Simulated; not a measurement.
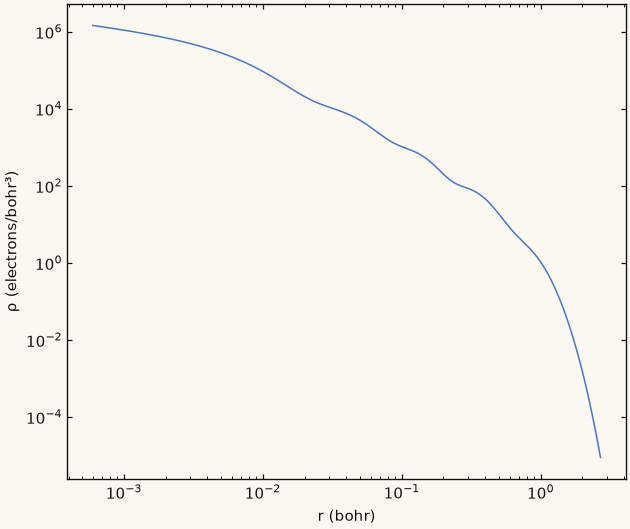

The polonium ion Po¹⁴⁺; electrons: [Xe] 4f14 5d2 (high spin). Computed with the in-house radial solver: scalar-relativistic Kohn-Sham, PBEsol, spin-polarised, spherical densities, finite nucleus.

The plot shows the electron density ρ(r) on a logarithmic scale.

Q: What does the plot show?

Answer: The density falls from 1.5×10⁶ electrons/bohr³ at the inner end (r = 0.00060 bohr) to 0.001 at r = 2.06 bohr, a common measure of the size of an atom or ion. The steps in the slope mark the shells; the radial density has its minima at 0.020, 0.085 and 0.24 bohr.

Run time: the run behind this took 0.28 s of wall time on one thread (processor not recorded).
